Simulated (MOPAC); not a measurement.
**Frequency calculation of SiH3F**

The run: frequency calculation of SiH3F. Method and program: AM1, closed shell (MOPAC 23.2.5).

The geometry was optimised with AM1.

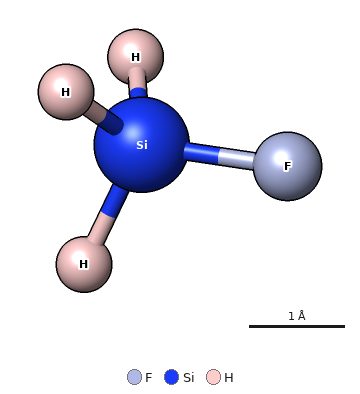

*The structure as given in the input (ball-and-stick view, seen at a tilt).*

Input file (mol.mop):
```
AM1 FORCE THERMO(298,398,100) AUX(PRECISION=6) THREADS=1
FH3Si charge 0
F[SiH3]
F -1.295671 1 0.156601 1 0.867717 1
Si 0.037923 1 -0.022210 1 -0.036377 1
H -0.309438 1 -0.197127 1 -1.441150 1
H 0.799418 1 -1.189087 1 0.391829 1
H 0.899093 1 1.148507 1 0.076194 1
```

Run on 1 thread of Arm Neoverse N1, 98 GiB of memory available, shared host.

Launch command:
```bash
mopac mol.mop
```

The program's output:
```
MOPAC v23.2.5
AM1 CALCULATION RESULTS

 *  AM1        - The AM1 Hamiltonian to be used
 *  FORCE      - FORCE CALCULATION SPECIFIED
 *  THREADS=1  - MULTI-THREADING NOT USED
 *  AUX        - OUTPUT AUXILIARY INFORMATION
 *  THERMO     - THERMODYNAMIC QUANTITIES TO BE CALCULATED
AM1 FORCE THERMO(298,398,100) AUX(PRECISION=6) THREADS=1
 FH3Si charge 0
 F[SiH3]
   ATOM   CHEMICAL          X               Y               Z
  NUMBER   SYMBOL      (ANGSTROMS)     (ANGSTROMS)     (ANGSTROMS)

     1       F         -1.29567100  *   0.15660100  *   0.86771700  *
     2      Si          0.03792300  *  -0.02221000  *  -0.03637700  *
     3       H         -0.30943800  *  -0.19712700  *  -1.44115000  *
     4       H          0.79941800  *  -1.18908700  *   0.39182900  *
     5       H          0.89909300  *   1.14850700  *   0.07619400  *

          CARTESIAN COORDINATES

    NO.       ATOM           X           Y           Z

     1         F         -1.2957      0.1566      0.8677
     2        Si          0.0379     -0.0222     -0.0364
     3         H         -0.3094     -0.1971     -1.4411
     4         H          0.7994     -1.1891      0.3918
     5         H          0.8991      1.1485      0.0762

           Empirical Formula: H3 F Si  =     5 atoms

      MOLECULAR POINT GROUP   :   C3v

      RHF CALCULATION, NO. OF DOUBLY OCCUPIED LEVELS = 7

          HEAT OF FORMATION =     -85.811152 KCALS/MOLE

          CARTESIAN COORDINATE DERIVATIVES

   NUMBER  ATOM         X            Y            Z

     1       F      0.017453    -0.017827    -0.005503
     2      Si     -0.020726     0.045473     0.004813
     3       H      0.008239    -0.013548    -0.002296
     4       H     -0.006412    -0.004860    -0.010050
     5       H      0.001447    -0.009238     0.013036

 DIPOLE           X         Y         Z       TOTAL
 POINT-CHG.     1.707     0.001     0.000     1.707
 HYBRID        -0.409     0.000    -0.000     0.409
 SUM            1.298     0.001     0.000     1.298

          GRADIENT NORM =   0.06207

          MOLECULAR WEIGHT =   50.11

          ROTATIONAL CONSTANTS IN CM(-1)

          A =    3.00082940   B =    0.46206978   C =    0.46206573

           PRINCIPAL MOMENTS OF INERTIA IN UNITS OF 10**(-40)*GRAM-CM**2

          A =        9.3283   B =       60.5812   C =       60.5818

          ORIENTATION OF MOLECULE IN FORCE CALCULATION

    NO.       ATOM         X         Y         Z

     1          F      -1.0376    0.0000    0.0000
     2         Si       0.5835    0.0000    0.0000
     3          H       1.1005    1.3629    0.0000
     4          H       1.0998   -0.6816   -1.1805
     5          H       1.1000   -0.6817    1.1804

    FIRST DERIVATIVES WILL BE USED IN THE CALCULATION OF SECOND DERIVATIVES

          ESTIMATED TIME TO COMPLETE CALCULATION =        0.23 SECONDS

    FOR POINT-GROUP C3v  THERE ARE   6 UNIQUE SYMMETRY FUNCTIONS.

 STEP:   1 TIME =     0.00 SECS, INTEGRAL =      0.00 TIME LEFT: 172799.99
 STEP:   2 TIME =     0.00 SECS, INTEGRAL =      0.00 TIME LEFT: 172799.99
 STEP:   3 TIME =     0.01 SECS, INTEGRAL =      0.01 TIME LEFT: 172799.98
 STEP:   4 TIME =     0.00 SECS, INTEGRAL =      0.01 TIME LEFT: 172799.98
 STEP:   5 TIME =     0.00 SECS, INTEGRAL =      0.01 TIME LEFT: 172799.98
 STEP:   6 TIME =     0.00 SECS, INTEGRAL =      0.01 TIME LEFT: 172799.98
 STEP:   7 TIME =     0.00 SECS, INTEGRAL =      0.01 TIME LEFT: 172799.98
 STEP:   8 TIME =     0.01 SECS, INTEGRAL =      0.02 TIME LEFT: 172799.98
 STEP:   9 TIME =     0.00 SECS, INTEGRAL =      0.02 TIME LEFT: 172799.98
 STEP:  10                       INTEGRAL =      0.02 TIME LEFT: 172799.98
 STEP:  11                       INTEGRAL =      0.02 TIME LEFT: 172799.98
 STEP:  12                       INTEGRAL =      0.02 TIME LEFT: 172799.98
 STEP:  13                       INTEGRAL =      0.02 TIME LEFT: 172799.98
 STEP:  14                       INTEGRAL =      0.02 TIME LEFT: 172799.98
 STEP:  15                       INTEGRAL =      0.02 TIME LEFT: 172799.98

(To convert to Hartree/Bohr^2, multiply by (10^(-21) x N x a0^2)/(4.184 x 627.51) =  0.0642)

           FORCE MATRIX IN MILLIDYNES/ANGSTROM

                  F  1      Si  2       H  3       H  4       H  5
 ------------------------------------------------------------------
     F    1   8.767232
    Si    2   8.354610  11.759524
     H    3   0.260729   2.684425   2.922749
     H    4   0.260663   2.683768   0.180159   2.922749
     H    5   0.260443   2.683708   0.180050   0.180159   2.922749

          HEAT OF FORMATION =     -85.811152 KCALS/MOLE

          ZERO POINT ENERGY      16.723 KCAL/MOL

           NORMAL COORDINATE ANALYSIS (Total motion = 1 Angstrom)

   Root No.       1         2         3         4         5         6         7         8

                 1 E       1 E       2 E       2 E       1 A1      2 A1      3 E       3 E

                 642.2     642.2     840.1     840.1     867.2    1136.2    2242.7    2242.7

           1    0.0000    0.0000    0.0000    0.0000   -0.0249    0.3778    0.0000    0.0000
           2   -0.0337    0.0025   -0.0007   -0.0049    0.0000   -0.0000   -0.0001   -0.0010
           3   -0.0025   -0.0340   -0.0049    0.0007    0.0000   -0.0000   -0.0011    0.0001
           4   -0.0000   -0.0000    0.0000    0.0000   -0.0154   -0.2587   -0.0000    0.0000
           5    0.0396   -0.0029   -0.0020   -0.0147   -0.0000    0.0000   -0.0028   -0.0229
           6    0.0029    0.0400   -0.0147    0.0020   -0.0000    0.0000   -0.0247    0.0026
           7    0.3849   -0.0283    0.0274    0.2009    0.2988    0.0289    0.0222    0.1815
           8   -0.1243    0.0091   -0.0109   -0.0808   -0.1144   -0.1177    0.0553    0.4526
           9   -0.0137   -0.1904    0.4146   -0.0570   -0.0000   -0.0000   -0.0160    0.0016
          10   -0.2167   -0.3224   -0.1868   -0.0766    0.2988    0.0289   -0.1808   -0.0730
          11   -0.1705    0.0407   -0.1745    0.3217    0.0572    0.0588    0.2312    0.0791
          12    0.0177   -0.1438    0.0140   -0.2214    0.0991    0.1019    0.3873    0.1645
          13   -0.1682    0.3506    0.1594   -0.1242    0.2988    0.0289    0.1587   -0.1085
          14   -0.1746   -0.0155    0.2541    0.2628    0.0572    0.0588   -0.2061    0.1248
          15   -0.0380   -0.1397    0.0726    0.2094   -0.0991   -0.1019    0.3379   -0.2404

   Root No.       9

                 3 A1

                2244.1

           1    0.0010
           2    0.0000
           3    0.0000
           4   -0.0128
           5   -0.0000
           6   -0.0000
           7    0.1127
           8    0.3088
           9    0.0000
          10    0.1127
          11   -0.1544
          12   -0.2675
          13    0.1127
          14   -0.1544
          15    0.2674

           MASS-WEIGHTED COORDINATE ANALYSIS (NORMAL COORDINATES)

   Root No.       1         2         3         4         5         6         7         8

                 1 E       1 E       2 E       2 E       1 A1      2 A1      3 E       3 E

                 642.2     642.2     840.1     840.1     867.2    1136.2    2242.7    2242.7

           1    0.0000    0.0000    0.0000    0.0000   -0.1892    0.7649    0.0000    0.0000
           2   -0.2418    0.0177   -0.0050   -0.0365    0.0000   -0.0000   -0.0008   -0.0073
           3   -0.0177   -0.2418   -0.0365    0.0050    0.0000   -0.0000   -0.0074    0.0008
           4   -0.0000   -0.0000    0.0000    0.0000   -0.1421   -0.6367   -0.0000    0.0000
           5    0.3459   -0.0253   -0.0182   -0.1328   -0.0000    0.0000   -0.0224   -0.1967
           6    0.0253    0.3459   -0.1328    0.0182   -0.0000    0.0000   -0.1967    0.0224
           7    0.6363   -0.0466    0.0469    0.3427    0.5239    0.0135    0.0335    0.2958
           8   -0.2055    0.0150   -0.0187   -0.1379   -0.2006   -0.0549    0.0836    0.7377
           9   -0.0228   -0.3119    0.7109   -0.0973   -0.0000   -0.0000   -0.0242    0.0026
          10   -0.3585   -0.5277   -0.3203   -0.1307    0.5239    0.0135   -0.2730   -0.1189
          11   -0.2819    0.0668   -0.2993    0.5489    0.1003    0.0274    0.3489    0.1289
          12    0.0291   -0.2355    0.0240   -0.3778    0.1737    0.0475    0.5846    0.2679
          13   -0.2778    0.5743    0.2733   -0.2120    0.5239    0.0135    0.2394   -0.1770
          14   -0.2887   -0.0252    0.4357    0.4484    0.1003    0.0274   -0.3110    0.2036
          15   -0.0630   -0.2287    0.1244    0.3573   -0.1737   -0.0475    0.5099   -0.3920

   Root No.       9

                 3 A1

                2244.1

           1    0.0075
           2    0.0001
           3    0.0000
           4   -0.1178
           5   -0.0000
           6   -0.0000
           7    0.1965
           8    0.5386
           9    0.0000
          10    0.1965
          11   -0.2693
          12   -0.4665
          13    0.1965
          14   -0.2693
          15    0.4664

          DESCRIPTION OF VIBRATIONS

 VIBRATION          2    1E          ATOM PAIR     ENERGY CONTRIBUTION    RADIAL
 FREQUENCY           642.16         Si2 -- H 5         +41.1% ( 76.4%)     10.4%
 TRANSITION DIPOLE   0.9250         Si2 -- H 4         +37.1% ( 72.6%)      9.3%
 TRAVEL (Ang.)       0.3754         Si2 -- H 3         +15.6% ( 47.0%)      0.1%
 REDUCED MASS        0.7452         F 1 -- Si2          +6.3% ( 29.9%)      0.0%
 EFFECTIVE MASS      4.0273
 FORCE CONSTANT      0.1811

 VIBRATION          4    2E          ATOM PAIR     ENERGY CONTRIBUTION    RADIAL
 FREQUENCY           840.10         Si2 -- H 4         +45.5% ( 54.3%)      0.3%
 TRANSITION DIPOLE   0.5485         Si2 -- H 5         +37.4% ( 49.2%)      1.1%
 TRAVEL (Ang.)       0.4563         Si2 -- H 3         +16.2% ( 32.4%)     10.4%
 REDUCED MASS        0.3856         F 1 -- Si2          +1.0% (  7.9%)      0.0%
 EFFECTIVE MASS      1.2888
 FORCE CONSTANT      0.1603

 VIBRATION          5    1A1         ATOM PAIR     ENERGY CONTRIBUTION    RADIAL
 FREQUENCY           867.24         Si2 -- H 3         +32.9% ( 50.2%)      0.5%
 TRANSITION DIPOLE   1.0636         Si2 -- H 5         +32.9% ( 50.2%)      0.5%
 TRAVEL (Ang.)       0.4816         Si2 -- H 4         +32.9% ( 50.2%)      0.5%
 REDUCED MASS        0.3352         F 1 -- Si2          +1.3% (  9.9%)    100.0%
 EFFECTIVE MASS      1.5126
 FORCE CONSTANT      0.1485

 VIBRATION          6    2A1         ATOM PAIR     ENERGY CONTRIBUTION    RADIAL
 FREQUENCY          1136.23         F 1 -- Si2         +64.1% (100.4%)    100.0%
 TRANSITION DIPOLE   3.5340         Si2 -- H 4         +12.0% ( 43.4%)      7.5%
 TRAVEL (Ang.)       0.0731         Si2 -- H 5         +12.0% ( 43.4%)      7.5%
 REDUCED MASS       11.1181         Si2 -- H 3         +12.0% ( 43.4%)      7.6%
 EFFECTIVE MASS     22.6255
 FORCE CONSTANT      8.4569

 VIBRATION          8    3E          ATOM PAIR     ENERGY CONTRIBUTION    RADIAL
 FREQUENCY          2242.75         Si2 -- H 3         +65.5% ( 81.5%)     99.6%
 TRANSITION DIPOLE   0.2235         Si2 -- H 5         +23.6% ( 48.9%)     94.4%
 TRAVEL (Ang.)       0.2433         Si2 -- H 4         +10.7% ( 33.0%)     85.7%
 REDUCED MASS        0.5077         F 1 -- Si2          +0.2% (  4.5%)      0.0%
 EFFECTIVE MASS      1.3834
 FORCE CONSTANT      1.5047

 VIBRATION          9    3A1         ATOM PAIR     ENERGY CONTRIBUTION    RADIAL
 FREQUENCY          2244.15         Si2 -- H 3         +33.3% ( 57.3%)     97.3%
 TRANSITION DIPOLE   0.0786         Si2 -- H 4         +33.3% ( 57.3%)     97.3%
 TRAVEL (Ang.)       0.3008         Si2 -- H 5         +33.3% ( 57.3%)     97.3%
 REDUCED MASS        0.3321         F 1 -- Si2          +0.2% (  4.4%)    100.0%
 EFFECTIVE MASS      1.1620
 FORCE CONSTANT      0.9854

      SYMMETRY NUMBER FOR POINT-GROUP C3v =  3

          SYSTEM IS A GROUND STATE

 F[SiH3]
 FH3Si charge 0

          MOLECULE IS NOT LINEAR

          THERE ARE  9 GENUINE VIBRATIONS IN THIS SYSTEM
          THIS THERMODYNAMICS CALCULATION IS LIMITED TO
          MOLECULES WHICH HAVE NO INTERNAL ROTATIONS

                    CALCULATED THERMODYNAMIC PROPERTIES
                                          *
   TEMP. (K)   PARTITION FUNCTION   H.O.F.    ENTHALPY  HEAT CAPACITY ENTROPY
                                   KCAL/MOL   CAL/MOLE    CAL/K/MOL  CAL/K/MOL

 298.00  VIB.     0.1158D+01                   309.9521     3.8684     1.3314
         ROT.     0.2200D+04                   888.2803     2.9808    18.2749
         INT.     0.2548D+04                  1198.2324     6.8492    19.6064
         TRA.     0.3429D+27                  1480.4672     4.9680    37.6560
         TOT.                      -85.811    2678.6995    11.8172    57.2624

 298.00  VIB.     0.1158D+01                   309.9521     3.8684     1.3314
         ROT.     0.2200D+04                   888.2803     2.9808    18.2749
         INT.     0.2548D+04                  1198.2324     6.8492    19.6064
         TRA.     0.3429D+27                  1480.4672     4.9680    37.6560
         TOT.                      -85.811    2678.6995    11.8172    57.2624

 398.00  VIB.     0.1443D+01                   814.5488     6.1413     2.7757
         ROT.     0.3396D+04                  1186.3609     2.9808    19.1375
         INT.     0.4901D+04                  2000.9097     9.1221    21.9131
         TRA.     0.5293D+27                  1977.2682     4.9680    39.0936
         TOT.                      -84.512    3978.1780    14.0901    61.0067

   *: NOTE: HEATS OF FORMATION ARE RELATIVE TO THE
            ELEMENTS IN THEIR STANDARD STATE AT 298K
              (=  Standard Enthalpy of Formation).

            Hvib:  Zero-point energy is not included.
                   frequencies of less than zero cm-1 are not included.
            Hrot = (3/2)RT
            Htra = (3/2)RT + pV = (5/2)RT

            Heat capacity is Cp, not Cv

           FORCE CONSTANT IN CARTESIAN COORDINATES (Millidynes/A)

    ATOM   CHEMICAL       X               Y               Z
   NUMBER   SYMBOL  FORCE CONSTANT  FORCE CONSTANT  FORCE CONSTANT

      1       F        8.758263        0.287462        0.287462
      2      Si       10.068773        4.295474        4.295474
      3       H        0.652563        2.552868        0.241275
      4       H        0.652595        0.819557        1.974554
      5       H        0.652588        0.818761        1.975356

 *                    *
 * JOB ENDED NORMALLY *
 *                    *

 TOTAL JOB TIME:             0.02 SECONDS

 == MOPAC DONE ==
```

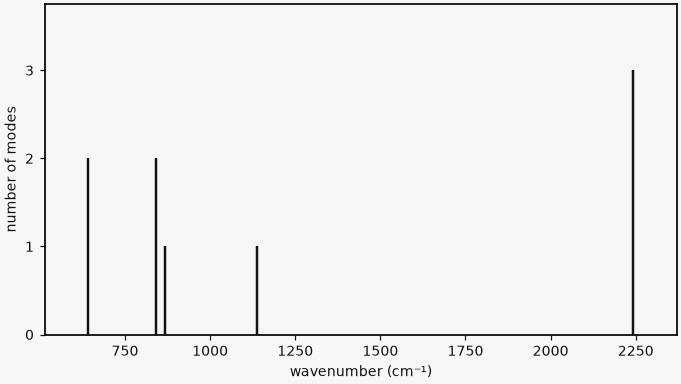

*Harmonic vibrational wavenumbers from the force constants; neighbouring modes closer than 7 cm⁻¹ are counted in one stick.*

9 modes from 642 to 2244 cm⁻¹, none imaginary.

Summary:

- outcome: converged
- heat of formation: −85.81 kcal/mol
- basis functions: 11
- zero-point energy: 0.026649 hartree
- wavenumbers, lowest and highest: 642 and 2244 cm⁻¹
- peak memory: 0.082 GiB

Remarks:

MOPAC's energies along a path are heats of formation.
